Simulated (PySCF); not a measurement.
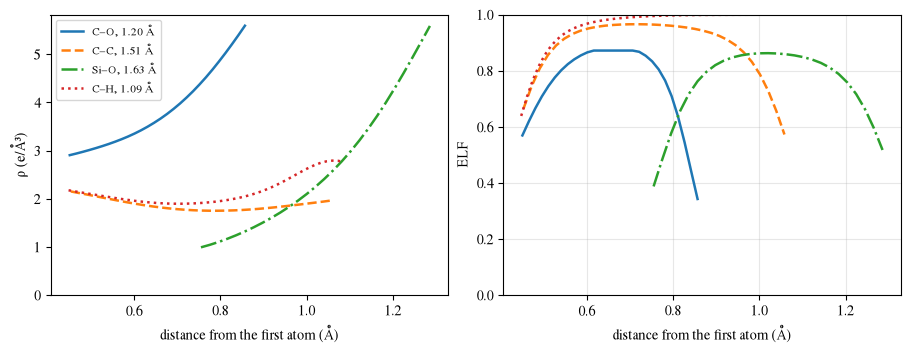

*C$_{5}$H$_{10}$O$_{4}$Si (SMILES COC(=O)C1CO[SiH2]OC1). Electron density and ELF along straight lines between neighbouring atoms. The curves leave out the atomic cores.*

Geometry: GFN2-xTB.

Method: PySCF, PBE0/6-31G*, SCF density, gas phase, non-relativistic.

Input

```
{"job": {"xc": "PBE0", "basis": "6-31G*", "kind": "nmr", "pop": true}, "charge": 0, "multiplicity": 1}
C      3.531194     0.032334    -0.099579
O      2.210376    -0.068043     0.423953
C      1.208513     0.059129    -0.445613
O      1.358394     0.257018    -1.622610
C     -0.134192    -0.065674     0.238396
C     -0.929663    -1.207973    -0.407106
O     -2.186255    -1.375678     0.175832
Si    -3.113373    -0.106721     0.618686
O     -2.154681     1.212906     0.699687
C     -0.901614     1.255250     0.087905
H      3.811249    -0.903749    -0.585964
H      3.586531     0.841758    -0.829290
H      4.183084     0.227876     0.747813
H      0.005308    -0.278342     1.301505
H     -0.390573    -2.153998    -0.283145
H     -1.033935    -1.004608    -1.480128
H     -4.141219     0.111621    -0.395425
H     -3.563970    -0.373858     1.970466
H     -1.009379     1.483254    -0.979890
H     -0.340943     2.068175     0.563118
```

Command:

```sh
OMP_NUM_THREADS=1 python ens_run.py task.json out
```

**What can be read from the curves?**

C–O (1.20 Å): ρ is about 3.4 e/Å³ halfway; the ELF peaks at about 0.85 between the atoms; a short, multiple covalent bond.
C–C (1.51 Å): ρ is about 1.8 e/Å³ halfway; the ELF peaks at about 0.95 between the atoms: a covalent bond.
Si–O (1.63 Å): ρ at the midpoint is about 1.2 e/Å³; the ELF peaks at about 0.85 between the atoms, as expected for a shared but strongly polarised pair.
C–H (1.09 Å): ρ is about 2 e/Å³ halfway; the ELF climbs to about 1 towards the hydrogen, as it does in any bond to H; an ordinary covalent bond to hydrogen.

The PBE0/6-31G* NMR shielding run behind this (20 atoms in its input) needed 32 s (wall time) on one thread of Arm Neoverse V2, with a peak memory of 0.88 GiB. The host was shared, so the time is rough.
